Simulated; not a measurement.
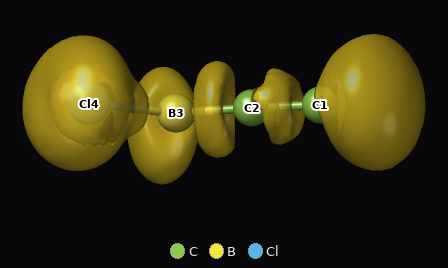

Figure. C₂BCl (SMILES [C-]#C[B]Cl) (charge −1, doublet). Isosurface of the ELF at 0.8 (yellow), seen from one side. Core shells and regions of very low density are left out.

Geometry: r2SCAN-D4/def2-SVPD.

These are results of an electronic-structure code, isolated molecule in a Gaussian basis; Kohn-Sham density functional theory, functional PBE0, not measurements.

| atom | x (Å) | y (Å) | z (Å) |
| --- | --- | --- | --- |
| C | -1.9243 | 0.7140 | -2.1779 |
| C | -1.6742 | -0.3187 | -1.4768 |
| B | -1.2283 | -1.4648 | -0.7157 |
| Cl | -2.1786 | -2.6780 | 0.2359 |

Where are the electrons localised?

At this value the surface marks out one region between bonded B–C atoms (shared pairs), one region between bonded C–C atoms (shared pairs), one region on Cl in which the atom's valence shell and bonds are merged, one lobe on B, pointing away from the bonds (non-bonding electrons) and one lobe on C, pointing away from the bonds (non-bonding electrons).

Values along some short contacts:
C–C (1.27 Å): the ELF peaks at about 0.90 between the atoms; a multiple bond. C–B (1.45 Å): the ELF peaks at about 0.95 between the atoms; localised, covalent bonding.

Timing: the run behind this (4 atoms in its input) took 9 s (wall time) on one thread of Arm Neoverse V1. Launch command: `dft run input.yaml --threads 1 --pin off --max-ram 2610MiB --events-out events.jsonl --progress --plain --runs-dir runs`. The host was shared, and the program was a development build.
